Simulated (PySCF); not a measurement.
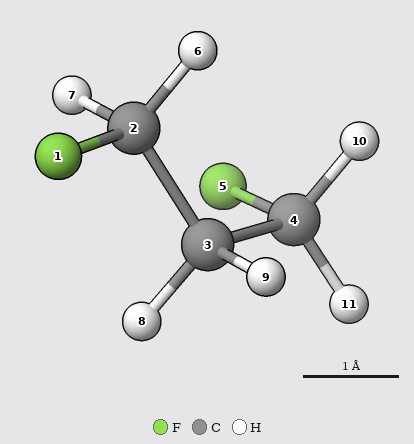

Fig. 1: The input geometry (ball-and-stick view, seen at a tilt; atoms are numbered from 1 in the order of the input).

# Property calculation of C₃H₆F₂

- system: C₃H₆F₂, SMILES FCCCF
- method: TPSSh/6-31G*, RKS (PySCF 2.14.0)

The geometry comes from this level: PBE0-D4/def2-TZVP.

Input (job.py)
```python
import numpy
from pyscf import gto, scf, dft, lo

mol = gto.M(
    atom='geometry.xyz',
    basis='6-31g*',
    max_memory=1860,
    verbose=3,
)

myscf = dft.RKS(mol, xc='tpssh')
myscf.conv_tol = 1e-10
myscf.grids.level = 0
myscf.kernel()
if not myscf.converged:
    myscf = myscf.newton().run(myscf.mo_coeff, myscf.mo_occ)

etot = myscf.e_tot
print('E(%s) = %.9f' % ('TPSSH', etot))
myscf.analyze()
quad = myscf.quad_moment()
occ = myscf.mo_coeff[:, myscf.mo_occ > 0]
iaos = lo.vec_lowdin(lo.iao.iao(mol, occ), myscf.get_ovlp())
c = iaos.T @ myscf.get_ovlp() @ occ
pop_iao, q_iao = scf.hf.mulliken_pop(lo.iao.reference_mol(mol), (c * myscf.mo_occ[myscf.mo_occ > 0]) @ c.T, numpy.eye(c.shape[0]), verbose=0)
print('IAO charges', numpy.round(q_iao, 4))
```

File geometry.xyz
```
11

F     -1.964400     1.432700    -0.107100
C     -0.715300     1.000700     0.300600
C     -0.375000    -0.298800    -0.387800
C      0.967500    -0.838200     0.034700
F      1.975600     0.040200    -0.331200
H     -0.744500     0.875300     1.388600
H      0.008000     1.781800     0.054100
H     -0.388200    -0.154300    -1.471600
H     -1.138100    -1.046200    -0.147100
H      1.026200    -0.968100     1.120800
H      1.173400    -1.798000    -0.445900
```

Run on 1 thread of INTEL XEON PLATINUM @ 2.30GHz (Emerald Rapids), 24 GiB of memory available, shared host.

Launch command:
```bash
OMP_NUM_THREADS=1 python job.py
```

Output
```
converged SCF energy = -317.605267019206
E(TPSSH) = -317.605267019
**** MO energy ****
MO #1   energy= -24.5734714696416  occ= 2
MO #2   energy= -24.5665489018016  occ= 2
MO #3   energy= -10.1978863855716  occ= 2
MO #4   energy= -10.1897422755332  occ= 2
MO #5   energy= -10.1294153049717  occ= 2
MO #6   energy= -1.15401560744787  occ= 2
MO #7   energy= -1.14747169857779  occ= 2
MO #8   energy= -0.77890613273327  occ= 2
MO #9   energy= -0.667854169239697 occ= 2
MO #10  energy= -0.591197095603488 occ= 2
MO #11  energy= -0.491584029698072 occ= 2
MO #12  energy= -0.482528864078222 occ= 2
MO #13  energy= -0.461895201836539 occ= 2
MO #14  energy= -0.452735276563452 occ= 2
MO #15  energy= -0.422247179562215 occ= 2
MO #16  energy= -0.400529436621248 occ= 2
MO #17  energy= -0.371388668749944 occ= 2
MO #18  energy= -0.328094530089579 occ= 2
MO #19  energy= -0.311911199700349 occ= 2
MO #20  energy= -0.304247479709899 occ= 2
MO #21  energy= -0.294081617089581 occ= 2
MO #22  energy= 0.0837455809761769 occ= 0
MO #23  energy= 0.109946784544139  occ= 0
MO #24  energy= 0.1193020399159    occ= 0
MO #25  energy= 0.133303776016371  occ= 0
MO #26  energy= 0.149447399421391  occ= 0
MO #27  energy= 0.168411611030223  occ= 0
MO #28  energy= 0.172415286152669  occ= 0
MO #29  energy= 0.205047428450305  occ= 0
MO #30  energy= 0.238935556471991  occ= 0
MO #31  energy= 0.256106077953211  occ= 0
MO #32  energy= 0.518452049956439  occ= 0
MO #33  energy= 0.520404848876352  occ= 0
MO #34  energy= 0.534398958158863  occ= 0
MO #35  energy= 0.566052028824391  occ= 0
MO #36  energy= 0.578427060223635  occ= 0
MO #37  energy= 0.63567347531445   occ= 0
MO #38  energy= 0.663144842936358  occ= 0
MO #39  energy= 0.709634387989416  occ= 0
MO #40  energy= 0.763573662022792  occ= 0
MO #41  energy= 0.840991464275611  occ= 0
MO #42  energy= 0.848929242798107  occ= 0
MO #43  energy= 0.864350569536216  occ= 0
MO #44  energy= 0.923659665018105  occ= 0
MO #45  energy= 0.928877620651907  occ= 0
MO #46  energy= 0.946752172633483  occ= 0
MO #47  energy= 0.971632680238825  occ= 0
MO #48  energy= 1.19202153198966   occ= 0
MO #49  energy= 1.22423184362058   occ= 0
MO #50  energy= 1.25699538429229   occ= 0
MO #51  energy= 1.26977430346114   occ= 0
MO #52  energy= 1.32933325657137   occ= 0
MO #53  energy= 1.36075462964316   occ= 0
MO #54  energy= 1.37842366996531   occ= 0
MO #55  energy= 1.4323391119189    occ= 0
MO #56  energy= 1.44605981458197   occ= 0
MO #57  energy= 1.47254312870385   occ= 0
MO #58  energy= 1.55883336920016   occ= 0
MO #59  energy= 1.69526894011426   occ= 0
MO #60  energy= 1.80073136624664   occ= 0
MO #61  energy= 1.80827401167217   occ= 0
MO #62  energy= 1.8272573542135    occ= 0
MO #63  energy= 1.86167089418466   occ= 0
MO #64  energy= 1.87342461425988   occ= 0
MO #65  energy= 1.91426436081326   occ= 0
MO #66  energy= 1.96526190031441   occ= 0
MO #67  energy= 1.98524059687964   occ= 0
MO #68  energy= 2.02406572915188   occ= 0
MO #69  energy= 2.07482596680336   occ= 0
MO #70  energy= 2.12971016011443   occ= 0
MO #71  energy= 2.15771774167756   occ= 0
MO #72  energy= 2.18579007244449   occ= 0
MO #73  energy= 2.28708827357701   occ= 0
MO #74  energy= 2.36203774955903   occ= 0
MO #75  energy= 2.41149544442922   occ= 0
MO #76  energy= 2.42820031508655   occ= 0
MO #77  energy= 2.46825154033468   occ= 0
MO #78  energy= 2.53993184494461   occ= 0
MO #79  energy= 2.65529285100593   occ= 0
MO #80  energy= 2.77321196695494   occ= 0
MO #81  energy= 3.00182591231775   occ= 0
MO #82  energy= 3.04452375878556   occ= 0
 ** Mulliken atomic charges  **
charge of    0F =     -0.31268
charge of    1C =      0.10589
charge of    2C =     -0.19707
charge of    3C =      0.10501
charge of    4F =     -0.31522
charge of    5H =      0.09313
charge of    6H =      0.10534
charge of    7H =      0.10935
charge of    8H =      0.10693
charge of    9H =      0.09568
charge of   10H =      0.10364
Dipole moment(X, Y, Z, Debye):  0.21601, -1.59954,  0.70222
Traceless quadrupole moment (Debye*A):

IAO charges [-0.3174  0.0533 -0.2779  0.0501 -0.3206  0.1234  0.1379  0.1461  0.1431
  0.1262  0.136 ]
```

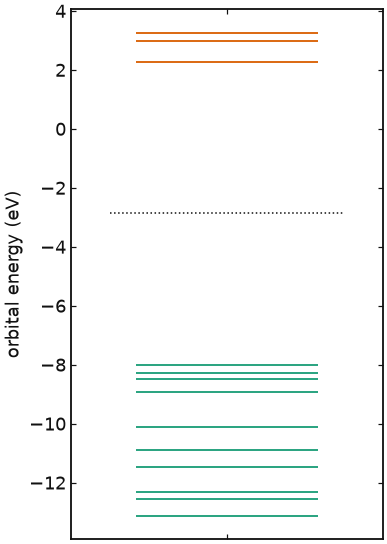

Fig. 2: Orbital energies near the frontier; the dotted line parts filled from empty levels, and levels within 0.02 eV of each other stand side by side. Highest filled −8.00 eV, lowest empty 2.28 eV, 10.28 eV apart.

Key numbers

- outcome: converged
- total energy: −317.605267 hartree
- basis functions: 82
- HOMO: −8.00 eV
- LUMO: 2.28 eV
- dipole moment: 1.76 D
- wall time: 2 s
- peak memory: 0.2 GiB
